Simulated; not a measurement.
# Ti2CO2 MXene bilayer (AB) in a perpendicular field

Aim: how the Ti2CO2 MXene bilayer (AB) screens a field along its normal, and what the field does to its bands. A positive field points along +c.

Program: an electronic-structure code. Level of theory: plane-wave DFT, PBE-D4, built-in PAW. Results are calculated unless marked as measured.

## 1. The starting structure

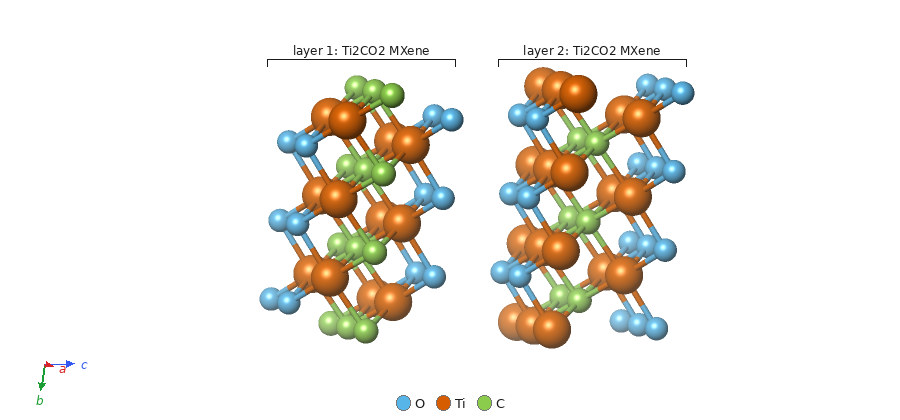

The cell as given, from the side, with the c axis across the page (oxygen blue, titanium orange, carbon green). 2×3×1 cells are drawn. Bonds to atoms that aren't drawn are left out. Some periodic images of atoms are drawn too.

The cell holds 10 atoms: 4 O, 4 Ti and 2 C. Cell: a = 3.100 Å, b = 3.100 Å, c = 55.386 Å, α = 90.0°, β = 90.0°, γ = 120.0°. Regions: layer 1: Ti2CO2 MXene, 5 atoms (2 O, 2 Ti and 1 C); layer 2: Ti2CO2 MXene, 5 atoms (2 O, 2 Ti and 1 C). Vacuum lies along c.

Coordinates:

```cif
data_structure
_symmetry_space_group_name_H-M 'P 1'
_symmetry_Int_Tables_number 1
_cell_length_a 3.1002
_cell_length_b 3.1002
_cell_length_c 55.3861
_cell_angle_alpha 90.000
_cell_angle_beta 90.000
_cell_angle_gamma 120.000
_cell_volume 461.02
loop_
_atom_site_label
_atom_site_type_symbol
_atom_site_fract_x
_atom_site_fract_y
_atom_site_fract_z
_atom_site_occupancy
O1 O 0.33333 0.66667 0.38999 1
Ti2 Ti 0.66667 0.33333 0.40982 1
C3 C 0.00000 0.00000 0.43190 1
Ti4 Ti 0.33333 0.66667 0.45399 1
O5 O 0.66667 0.33333 0.47382 1
O6 O 0.66667 0.33333 0.52618 1
Ti7 Ti 0.00000 0.00000 0.54601 1
C8 C 0.33333 0.66667 0.56810 1
Ti9 Ti 0.66667 0.33333 0.59018 1
O10 O 0.00000 0.00000 0.61001 1
```

## 2. Relaxation

The starting cell is a guess, so the in-plane lattice and the atoms are relaxed first, with the slab cut off from its images along the normal.

The input, input.yaml:

```yaml
crystal:
  lattice:
    - [3.10024, 0.0, 0.0]
    - [-1.55012, 2.6848865978, 0.0]
    - [0.0, 0.0, 55.3861204531]
  atoms:
    - { symbol: O, position: [0.3333333333, 0.6666666667, 0.3899894021] }
    - { symbol: Ti, position: [0.6666666667, 0.3333333333, 0.4098185217], spin: 1.0 }
    - { symbol: C, position: [0.0, 0.0, 0.431904779] }
    - { symbol: Ti, position: [0.3333333333, 0.6666666667, 0.4539910363], spin: 1.0 }
    - { symbol: O, position: [0.6666666667, 0.3333333333, 0.4738201559] }
    - { symbol: O, position: [0.6666666667, 0.3333333333, 0.5261798441] }
    - { symbol: Ti, position: [0.0, 0.0, 0.5460089637], spin: 1.0 }
    - { symbol: C, position: [0.3333333333, 0.6666666667, 0.568095221] }
    - { symbol: Ti, position: [0.6666666667, 0.3333333333, 0.5901814783], spin: 1.0 }
    - { symbol: O, position: [0.0, 0.0, 0.6100105979] }
  periodic: [true, true, false]
magnetization:
  spin_polarized: true
kpoints:
  mp_grid: { grid: [12, 12, 1] }
hamiltonian:
  xc: pbe
  dispersion: d4
scf:
  occupations: { method: fermi_dirac, width: 0.05 }
  convergence: { dr2_threshold: 1.0e-09 }
relax:
  f_tol: 0.004
  max_steps: 90
  cell: {}
output:
  write_potential: true
  write_density: true
  volumetric_format: npy
```

The run is started by

```bash
> dft run input.yaml --threads 8 --pin off --max-ram 12288MiB --backend cpu --events-out ev --progress --plain --runs-dir out
```

Numbers of over 12 decimals in the logs are rounded to 6 here.

What it wrote:

```text
Warning: relax.cell: scf.convergence.dr2_threshold = 1e-9 eV is looser than the 2.03159561578e-10 eV advised for a relaxation that steers and ends on the stress (1e-10 eV for each atom of the cell: 10, times the square of relax.cell.stress_2d_tol = 0.05 N/m over 22.2 Å (the atoms' height at the walk's start and 5 Å past either face), 2.254e-2 GPa, over a crystal's default 0.05). What an SCF threshold leaves in a stress goes as its square root, and in the free energy as the threshold itself, and one threshold admits the most on a small cell: [figures from the program's tests cut] Set scf.convergence.dr2_threshold to 2.03159561578e-10 eV or tighter. [rest of the remark cut]
Engine: dft, aarch64-unknown-linux-gnu
Pseudopotentials: kind: paw
Pseudopotential: O, paw, valence charge 6, recommended cutoff 420 eV (normal), O.paw
Pseudopotential: Ti, paw, valence charge 12, recommended cutoff 420 eV (normal), Ti.paw
Pseudopotential: C, paw, valence charge 4, recommended cutoff 420 eV (normal), C.paw
Functional definition: PBE
  parameter kappa = 0.804
  parameter beta = 0.066725
  exchange = pbe_x(kappa = kappa, mu = beta*pi^2/3)
  correlation = pbe_c(beta = beta)
Crystal: 10 atoms, lattice volume = 461.023 Å³
Basis set: ecut = 420 eV, 8945 PW (Γ), exchange–correlation on 48×48×750 points (8 copies of the dense FFT grid, shifted against one another)
Bands: 52, of which v1, the nominal top of the filled ones, is band 40 counted from 1 (39 counted from 0)
Symmetry: 12 space group operations
Space group: P-3m1 (ITA 164), of the structure as read, at distance tolerance 7.7e-5 Å
Magnetic group: BNS 164.85 (UNI 1315), of the structure as read, at distance tolerance 7.7e-5 Å
k-points: 19 of 144
Non-local potential: O, projectors of the file, l = 0: 2, l = 1: 2, l = 2: 1
Non-local potential: Ti, projectors of the file, l = 0: 3, l = 1: 2, l = 2: 3, l = 3: 1
Non-local potential: C, projectors of the file, l = 0: 2, l = 1: 2, l = 2: 1
PAW form: soft (Blöchl's): semilocal exchange-correlation on the pseudo side does not see the compensation charge
PAW one-centre angular grid: O, 110 points (default); XC on 64 Gauss nodes
PAW one-centre angular grid: Ti, 590 points (default); XC on 64 Gauss nodes
PAW one-centre angular grid: C, 110 points (default); XC on 64 Gauss nodes
Initial density: superposition of atomic densities (neutral atoms: chi_scale 0, normalization atom)
Starting moments: Σ|m| = 4 μB on 4 of 10 sites
Initial wavefunctions: pseudopotential atomic-orbital guess
Functional: x = pbe(κ = 0.804, μ = 0.219515), c = pbe(β = 0.066725)
SCF iter   1: F=—  HF=-12791.568055 eV  |F-HF|=—  |Δ(HF+E_count)|=         —  Δρ=5.99e-2 (↑5.99e-2 ↓4.41e-2)  dr2=5.53e1  dr2_m=1.63e0  M=0.000 μB ∫|m|=0.970 μB  β_m=0.30  ethr=3.10e-3  ⟨swp⟩=10.3  Hψ=10871  notcnv=0
Mixer restart at iter 1: flushing history
preconditioner: auto → Resta (q_TF=auto, 2.038 Å⁻¹)  ε∞=2.5  [insulator: Δε(μ)=1.379 eV  Ē_g=9.832 eV  σ=0.050 eV  W_gap=1.00  n_scr=34 (ndim 8)  ℏωp=12.0 eV  f_vac=0.723  D(μ)=0.00/eV (n_scr^D=0)  ε∞_Penn≈2.5  vacuum switching on, ρ_ref=7.0e-3 e/Å³]
spin=Collinear: Resta preconditioning applied to the charge; magnetization (m = ρ↑ − ρ↓) channel mixes plain (no charge-response kernel on spin).
SCF iter   2: F=—  HF=-12780.080196 eV  |F-HF|=—  |Δ(HF+E_count)|=    1.15e1  Δρ=1.94e-2 (↑1.94e-2 ↓1.59e-2)  dr2=3.10e0  dr2_m=6.98e-1  M=0.001 μB ∫|m|=1.220 μB  β_m=0.33  ethr=3.10e-3  ⟨swp⟩=5.5  Hψ=6061  notcnv=0  defer=252
SCF iter   3: F=—  HF=-12779.947102 eV  |F-HF|=—  |Δ(HF+E_count)|=   1.33e-1  Δρ=1.18e-2 (↑1.12e-2 ↓1.18e-2)  dr2=6.41e-1  dr2_m=3.18e-1  M=0.004 μB ∫|m|=0.982 μB  β_m=0.43  ethr=3.10e-3  ⟨swp⟩=2.8  Hψ=3300  notcnv=0  defer=218
SCF iter   4: F=—  HF=-12780.556629 eV  |F-HF|=—  |Δ(HF+E_count)|=   6.10e-1  Δρ=7.69e-3 (↑6.31e-3 ↓7.69e-3)  dr2=4.07e-1  dr2_m=1.07e-1  M=0.001 μB ∫|m|=0.786 μB  β_m=0.59  ethr=8.02e-4  ⟨swp⟩=3.6  Hψ=3699  notcnv=0  defer=204
SCF iter   5: F=—  HF=-12780.952935 eV  |F-HF|=—  |Δ(HF+E_count)|=   3.96e-1  Δρ=2.35e-3 (↑2.35e-3 ↓1.33e-3)  dr2=2.74e-2  dr2_m=9.96e-3  M=-0.001 μB ∫|m|=0.330 μB  β_m=0.80  ethr=5.08e-4  ⟨swp⟩=3.5  Hψ=4260  notcnv=0  defer=204
SCF iter   6: F=—  HF=-12780.991149 eV  |F-HF|=—  |Δ(HF+E_count)|=         —  Δρ=2.34e-3 (↑2.34e-3 ↓2.33e-3)  dr2=4.10e-1  dr2_m=3.80e-3  M=-0.001 μB ∫|m|=0.153 μB  β_m=0.80  ethr=3.42e-5  ⟨swp⟩=4.5  Hψ=5218  notcnv=0  defer=178
SCF iter   7: F=—  HF=-12781.192449 eV  |F-HF|=—  |Δ(HF+E_count)|=   2.01e-1  Δρ=6.83e-3 (↑6.83e-3 ↓6.66e-3)  dr2=3.87e0  dr2_m=8.92e-4  M=0.000 μB ∫|m|=0.061 μB  β_m=0.49  ethr=3.42e-5  ⟨swp⟩=6.3  Hψ=6007  notcnv=0  defer=156  recentre
SCF iter   8: F=—  HF=-12780.968162 eV  |F-HF|=—  |Δ(HF+E_count)|=   2.24e-1  Δρ=4.52e-4 (↑4.52e-4 ↓3.33e-4)  dr2=1.97e-3  dr2_m=1.18e-4  M=-0.000 μB ∫|m|=0.026 μB  β_m=0.74  ethr=3.42e-5  ⟨swp⟩=5.3  Hψ=5713  notcnv=0  defer=156
SCF iter   9: F=—  HF=-12780.967788 eV  |F-HF|=—  |Δ(HF+E_count)|=   3.74e-4  Δρ=1.60e-4 (↑1.60e-4 ↓1.60e-4)  dr2=7.43e-4  dr2_m=1.29e-5  M=-0.000 μB ∫|m|=0.008 μB  β_m=0.69  ethr=2.47e-6  ⟨swp⟩=3.4  Hψ=4913  notcnv=0  defer=164
SCF iter  10: F=—  HF=-12780.967740 eV  |F-HF|=—  |Δ(HF+E_count)|=   4.83e-5  Δρ=9.52e-5 (↑9.52e-5 ↓6.71e-5)  dr2=1.04e-4  dr2_m=9.53e-6  M=-0.000 μB ∫|m|=0.008 μB  β_m=0.69  ethr=9.29e-7  ⟨swp⟩=3.2  Hψ=3831  notcnv=0  defer=164
SCF iter  11: F=—  HF=-12780.967751 eV  |F-HF|=—  |Δ(HF+E_count)|=   1.18e-5  Δρ=6.82e-5 (↑6.68e-5 ↓6.82e-5)  dr2=8.42e-5  dr2_m=4.43e-6  M=-0.000 μB ∫|m|=0.005 μB  β_m=0.57  ethr=1.31e-7  ⟨swp⟩=3.3  Hψ=4380  notcnv=0  defer=164
SCF iter  12: F=—  HF=-12780.967801 eV  |F-HF|=—  |Δ(HF+E_count)|=   4.98e-5  Δρ=3.38e-5 (↑2.67e-5 ↓3.38e-5)  dr2=1.76e-5  dr2_m=6.85e-7  M=-0.000 μB ∫|m|=0.003 μB  β_m=0.60  ethr=1.05e-7  ⟨swp⟩=2.4  Hψ=2681  notcnv=0  defer=164
SCF iter  13: F=—  HF=-12780.967802 eV  |F-HF|=—  |Δ(HF+E_count)|=   1.32e-6  Δρ=9.28e-6 (↑9.28e-6 ↓5.62e-6)  dr2=9.13e-7  dr2_m=6.03e-8  M=-0.000 μB ∫|m|=0.001 μB  β_m=0.54  ethr=2.21e-8  ⟨swp⟩=3.3  Hψ=3737  notcnv=0  defer=164
SCF iter  14: F=—  HF=-12780.967803 eV  |F-HF|=—  |Δ(HF+E_count)|=   1.61e-7  Δρ=2.89e-6 (↑2.89e-6 ↓2.73e-6)  dr2=1.79e-7  dr2_m=4.84e-9  M=-0.000 μB ∫|m|=0.000 μB  β_m=0.53  ethr=1.14e-9  ⟨swp⟩=3.2  Hψ=4170  notcnv=0  defer=164
SCF iter  15: F=—  HF=-12780.967803 eV  |F-HF|=—  |Δ(HF+E_count)|=   2.40e-8  Δρ=1.07e-6 (↑1.07e-6 ↓9.26e-7)  dr2=4.52e-8  dr2_m=6.12e-10  M=0.000 μB ∫|m|=0.000 μB  β_m=0.64  ethr=2.24e-10  ⟨swp⟩=3.4  Hψ=3653  notcnv=0  defer=164
[...]
eigensolver tolerance schedule: the retry pair's looser diagonalisation over-reported the residual by 30781.96 of it (diagonalisation noise at an unbounded share of the residual, at the tolerance the schedule requests for it); recorded, not acted on — ethr = c·dr2/N_el stays at c = 1.0e-1
preconditioner: auto → Resta (q_TF=auto, 2.057 Å⁻¹)  ε∞=2.9  [insulator: Δε(μ)=0.302 eV  Ē_g=8.876 eV  σ=0.050 eV  W_gap=0.90  n_scr=36 (ndim 8)  ℏωp=12.3 eV  f_vac=0.738  D(μ)=0.14/eV (n_scr^D=4)  ε∞_Penn≈2.9  vacuum switching on, ρ_ref=5.7e-3 e/Å³]
spin=Collinear: Resta preconditioning applied to the charge; magnetization (m = ρ↑ − ρ↓) channel mixes plain (no charge-response kernel on spin).
SCF iter   2: F=—  HF=-12782.700327 eV  |F-HF|=—  |Δ(HF+E_count)|=   4.74e-5  Δρ=1.04e-6 (↑1.01e-6 ↓1.04e-6)  dr2=1.35e-8  dr2_m=1.20e-12  M=-0.000 μB ∫|m|=0.000 μB  β_m=0.30  ethr=1.33e-11  ⟨swp⟩=6.6  Hψ=8560  notcnv=0
SCF iter   3: F=—  HF=-12782.700327 eV  |F-HF|=—  |Δ(HF+E_count)|=   1.55e-9  Δρ=7.86e-7 (↑7.70e-7 ↓7.86e-7)  dr2=3.16e-9  dr2_m=1.19e-12  M=-0.000 μB ∫|m|=0.000 μB  β_m=0.65  ethr=1.33e-11  ⟨swp⟩=2.8  Hψ=2890  notcnv=0
SCF iter   4: F=—  HF=-12782.700327 eV  |F-HF|=—  |Δ(HF+E_count)|=   1.46e-9  Δρ=5.24e-7 (↑5.24e-7 ↓5.12e-7)  dr2=5.79e-9  dr2_m=2.78e-13  M=-0.000 μB ∫|m|=0.000 μB  β_m=0.50  ethr=3.95e-12  ⟨swp⟩=3.5  Hψ=4536  notcnv=0
SCF iter   5: F=—  HF=-12782.700327 eV  |F-HF|=—  |Δ(HF+E_count)|=  2.33e-10  Δρ=2.51e-7 (↑2.51e-7 ↓2.39e-7)  dr2=1.13e-9  dr2_m=1.85e-13  M=-0.000 μB ∫|m|=0.000 μB  β_m=0.61  ethr=3.95e-12  ⟨swp⟩=2.6  Hψ=3190  notcnv=0
SCF iter   6: F=—  HF=-12782.700327 eV  |F-HF|=—  |Δ(HF+E_count)|=  7.22e-10  Δρ=1.15e-7 (↑1.15e-7 ↓1.13e-7)  dr2=7.42e-10  dr2_m=5.80e-14  M=-0.000 μB ∫|m|=0.000 μB  β_m=0.46  ethr=1.42e-12  ⟨swp⟩=3.0  Hψ=3558  notcnv=0
SCF iter   7: F=-12782.700327 eV  HF=-12782.700327 eV  |F-HF|=5.80e-10  |Δ(HF+E_count)|=  3.07e-10  Δρ=2.94e-8 (↑2.92e-8 ↓2.94e-8)  dr2=4.46e-12  dr2_m=3.75e-14  M=-0.000 μB ∫|m|=0.000 μB  ethr=1.00e-12  ⟨swp⟩=11.6  Hψ=13726  notcnv=0
the starting moments were not kept: the SCF closed with an absolute magnetisation of 4.9e-7 μB, where they sum to 4 μB in size (4 sites). That is at most 0.1 of that sum. Measured as dr2_m measures the in/out step, that magnetisation stands 1.9e-14 eV from none, at or under the dr2_threshold of 1.0e-9 eV: it is no larger than a step whose dr2_m would equal this threshold.
SCF 9 converged in 7 iterations: F = -12782.700327 eV  dr2 = 4.46e-12
relax step   9: F+E_penalty+E_count = -12782.70032720 eV  Δ(F+E_penalty+E_count) = +3.157e-4 eV  max|allowed force component| = 1.873e-3 eV/Å  Δτ_max = 0.0000 Å  P = -0.048 N/m  Ω = 435.794 Å³  fix = [c, alpha, beta]  reactions: c -0.000 N/m  stress off target by 4.85e-2 N/m on what of the cell is left free  SCF on the basis re-selected at this cell (its energy is not comparable with the rows above)  (7 SCF iters)
basis re-selected at this cell: Δ(F+E_penalty+E_count) = +3.157e-4 eV, ΔP = -0.006 N/m vs the last step (what re-selecting the basis moved, of the pressure what is left beyond the Pulay correction that the steps carried, after the strain that the cell walked since its last selection, with what the two solves' SCF thresholds leave and, on support functions, any second-order correction that the steps lacked; it is no m [...]
WARN: The output density's exchange-correlation potential varies sharply where the density is thin. Do not read a vacuum level from v_tot or v_xc, or from such a field of the output density. On a cell that repeats whose density bears no net charge and no dipole along the vacuum's axis use v_es (v_loc + v_h of the components); under efield.dipole_correction with no amplitude use v_es + v_field, which holds any externa [...]
SCF converged after 7 iterations
Magnetization: -0.0000 μB (40.0000 up, 40.0000 down)
Absolute magnetization: 0.0000 μB (∫|ρ↑−ρ↓|, with the PAW one-centre terms)
Spin contamination: 0.0000 ħ² per cell (⟨S²⟩ above its minimum at these occupations)
Per-site moments (μB) at R_I (Å): [(-2.7056875331240974e-8, 0.809496), (3.533209274655406e-8, 0.809496), (-6.68207883663711e-8, 0.896468), (3.4221968883131225e-8, 0.809159), (-2.4142429524799267e-8, 0.809159), (-2.414242950946975e-8, 0.809159), (3.422196890749149e-8, 0.809159), (-6.682078836164997e-8, 0.896468), (3.533209293751167e-8, 0.809496), (-2.7056875348831238e-8, 0.809496)]
Free energy (F): -12782.700327 eV
Harris-Foulkes:  -12782.700327 eV  (|F-HF|=5.80e-10)
Internal energy: -12782.698624 eV  (E = F + TS)
E sigma→0 (E₀):  -12782.699476 eV
Entropy (-TS):   -0.001703 eV (-0.170 meV/atom)
Fermi energy:    -5.663018 eV
--- Per-component energies (eV) ---
  E_band       = -2070.654712
  E_kinetic    = 1972.298321
  E_local      = -679870.752152  (includes V_loc(G=0)·N_el)
  E_nonlocal   = 261.241105
  E_hartree    = 338692.537649
  E_xc         = -787.631484
  E_vxc        = -992.217145  (∫ρ·V_xc dr)
  E_paw        = -5012.417865  (= ΣΔE_a)
  E_vpaw       = -826.310282  (= ΣTr[D̂ρ^β])
  E_aug_tail   = 0.010471  (compensation charges beyond the density's cutoff)
  E_ewald      = 331963.909961
  E_disp       = -1.894631  (pairwise vdW)
  E_smearing   = -0.001703  (= −TS)
  E_closure    = -0.000000  (closes the sum)
  Σ components = -12782.700327   (vs F -12782.700327, Δ=0.00e0)
--- Forces (eV/Å), atoms counted from 1 ---
  atom   1  O     -0.00000000     0.00000000     0.00004877
  atom   2  Ti     0.00000000     0.00000000     0.00173282
  atom   3  C      0.00000000    -0.00000000    -0.00024480
  atom   4  Ti     0.00000000    -0.00000000    -0.00187294
  atom   5  O      0.00000000    -0.00000000     0.00079806
  atom   6  O      0.00000000     0.00000000    -0.00079806
  atom   7  Ti     0.00000000     0.00000000     0.00187294
  atom   8  C     -0.00000000     0.00000000     0.00024480
  atom   9  Ti    -0.00000000    -0.00000000    -0.00173282
  atom  10  O      0.00000000    -0.00000000    -0.00004877
  max |Σ_I F_I| component: 3.70e-17 eV/Å
--- 2D stress c σ (N/m, compression-positive) ---
       -0.048458       0.000000      -0.000000
        0.000000      -0.048458      -0.000000
       -0.000000      -0.000000      -0.000000
  P = ½ c Tr σ = -0.0485 N/m
--- Band table (eV; the first three rows and the last of 38) ---
  k-point 0 ↑: bands = [... 36 lower, -5.7997, -5.7997, -5.7896, -5.7896, -5.1401, -5.1401, -5.1395, -5.1395, ... 8 higher]
  k-point 1 ↑: bands = [... 36 lower, -6.5466, -6.5429, -6.2716, -6.2642, -4.9485, -4.9394, -4.6815, -4.6768, ... 8 higher]
  k-point 2 ↑: bands = [... 36 lower, -6.8472, -6.8417, -6.8358, -6.7340, -5.1090, -5.0760, -4.4383, -4.4337, ... 8 higher]
  k-point 18 ↓: bands = [... 36 lower, -8.7741, -8.6505, -8.6505, -8.5075, -4.6229, -4.6229, -4.1990, -4.1990, ... 8 higher]
  the weakly bound empty levels are not read free of the cell's end (no_gap_told)
--- Relaxed structure (7 steps of the walk, 7 accepted, 2 SCFs on fresh bases) ---
  F+E_penalty+E_count = -12782.70032720 eV   max|allowed force component| = 1.873e-3 eV/Å   (the final SCF, on the basis selected at the relaxed cell)
  cell:  # Å, volume = 435.7945 Å³
    - [3.014221, 0.0, 0]
    - [-1.507110, 2.610392, 0]
    - [0, 0, 55.3861204531]
  atoms:
    - { symbol: O, position: [0.333333, 0.666667, 0.392782] }
    - { symbol: Ti, position: [0.666667, 0.333333, 0.409157] }
    - { symbol: C, position: [6.9279082312433646e-18, 1.1102230246493897e-17, 0.432666] }
    - { symbol: Ti, position: [0.333333, 0.666667, 0.456169] }
    - { symbol: O, position: [0.666667, 0.333333, 0.472512] }
    - { symbol: O, position: [0.666667, 0.333333, 0.527488] }
    - { symbol: Ti, position: [3.0410642116176792e-18, 1.1102230246493919e-17, 0.543831] }
    - { symbol: C, position: [0.333333, 0.666667, 0.567334] }
    - { symbol: Ti, position: [0.666667, 0.333333, 0.590843] }
    - { symbol: O, position: [2.228065079906693e-18, 1.1102230246493896e-17, 0.607218] }
```

Elapsed: 3.2 min, on 8 threads of Arm Neoverse N1, shared host; peak memory 1.9 GiB; 25 min of CPU time.

Relaxation path:

```
step  energy less that of the first step (eV)  largest force component (eV/Å)  volume (Å³)
   1                                   0.0000                          3.6134       461.02
   2                                  -1.6118                          0.8764       436.17
   3                                  -1.6546                          0.6773       442.72
   4                                  -1.7461                          0.0700       436.37
   5                                  -1.7466                          0.0104       436.17
   6                                  -1.7466                          0.0027       436.23
  7*                                  -1.7324                          0.0026       436.23
   8                                  -1.7328                          0.0019       435.79
  9*                                  -1.7325                          0.0019       435.79
```

Relaxation steps marked * repeat the geometry before them on a plane-wave basis chosen anew for their cell, so energy and pressure can jump there.

The run keeps the 12 symmetry operations that it works with, so distortions that break them were not tested.

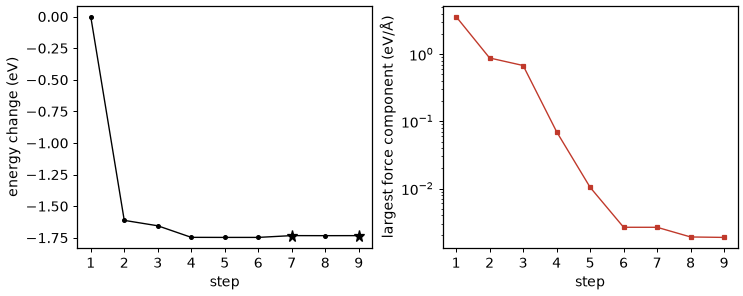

Energy and largest force along the relaxation. Stars mark steps on a basis chosen anew.

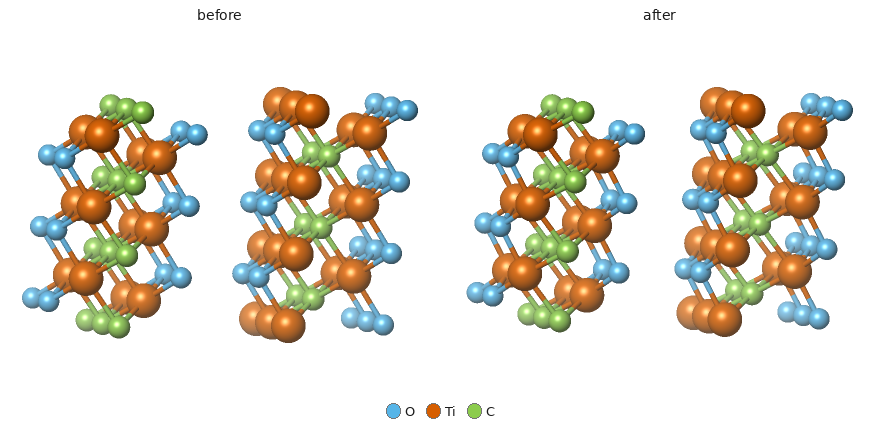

The structure before and after the relaxation, drawn at the same scale. Bonds to atoms that aren't drawn are left out.

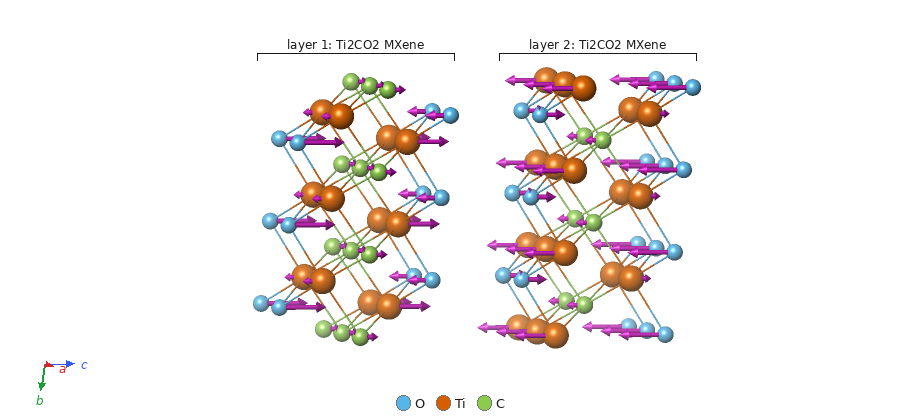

Displacements in the relaxation, exaggerated, measured against the changing cell; the longest in the cell stands for 0.15 Å. Bonds to atoms that aren't drawn are left out. 2×3×1 cells are drawn. Some periodic images of atoms are drawn too.

```
cell as run  before  after  change
      a (Å)   3.100  3.014  -2.8 %
      b (Å)   3.100  3.014  -2.8 %
```

The atoms that moved most (Å, along periodic axes as changes of fractional coordinates times the final cell, across vacuum about the mean position):

```
atom     dx     dy      dz  length
  O1  0.000  0.000   0.155   0.155
 O10  0.000  0.000  -0.155   0.155
 Ti7  0.000  0.000  -0.121   0.121
 Ti4  0.000  0.000   0.121   0.121
  O5  0.000  0.000  -0.072   0.072
  O6  0.000  0.000   0.072   0.072
  C8  0.000  0.000  -0.042   0.042
  C3  0.000  0.000   0.042   0.042
```

Numbers from this step:

```
energy at zero smearing : -12782.6995 eV
```

The lattice constant a goes from 3.100 to 3.014 Å.

(Part 1 of 4 ends here.)

[Logs are printed without paths, hosts, clocks, repeated set-up lines and the standing remarks that a program may print on its own settings, such as how far it seeks lower states.]

[Hosts, paths, dates, database ids (printed as entryN), source tags and the programs' standing remarks are cut or masked in the printed files.]

[Maps of the electrostatic potential energy from the program leave out the sawtooth potential of an applied field or a dipole correction, so their vacuum need not be flat; planar profiles and work functions include it.]
